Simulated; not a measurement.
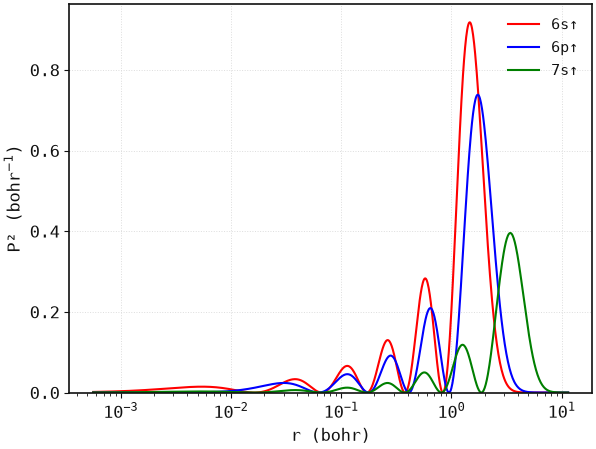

System: Ac with charge +2.25, configuration [Xe] 4f14 5d10 6s2 6p5.75 7s1 (6p: 3 up, 2.75 down, 7s: 0.5 up, 0.5 down). Method: scalar-relativistic Kohn-Sham, r2SCAN, spin-polarised, spherical densities, finite nucleus; computed with the in-house radial solver.

The plot shows the radial probability densities P² of 6p up, 7s up and 6s up.

What does the plot show?

Answer. 6s up: outer maximum at 1.47 bohr, ⟨r⟩ = 1.60 bohr, 5 nodes, eigenvalue −58.5 eV; 6p up: outer maximum at 1.74 bohr, ⟨r⟩ = 1.93 bohr, 4 nodes, eigenvalue −37.2 eV; 7s up: outer maximum at 3.42 bohr, ⟨r⟩ = 3.67 bohr, 6 nodes, eigenvalue −16.2 eV.

Run time: the run behind this took 0.36 s of wall time on one thread (processor not recorded).
